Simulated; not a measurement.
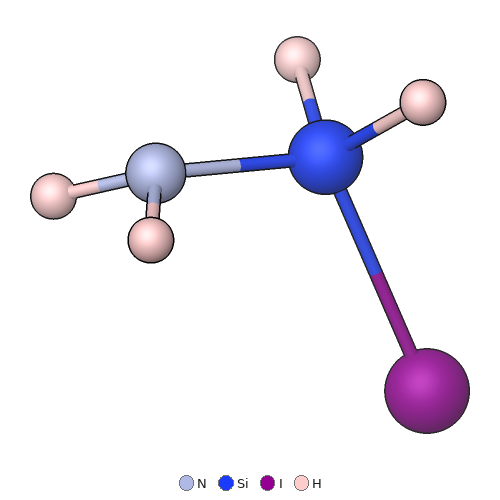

Figure made from data computed with an electronic-structure code.

The picture shows a molecular structure as a ball-and-stick model.

Geometry: atoms displaced at random (about 0.09 Å) from a stationary point of PBE0-D4.

**Count the atoms of each element.**

H₄INSi, 7 atoms: 4 hydrogen, 1 iodine, 1 nitrogen and 1 silicon.

**Name some functional groups or characteristic bonds that it holds.**

Among them: Si–H bond, Si–N bond.

**Count the bonded pairs by element.**

2 N–H, 2 Si–H, 1 N–Si, 1 I–Si.

**Give a SMILES string for it.**

N[SiH2]I

Run time: the PBE-D4/def2-TZVPP run behind this (7 atoms in its input) took 5.5 s on 2 threads (processor not recorded). The program was a development build.
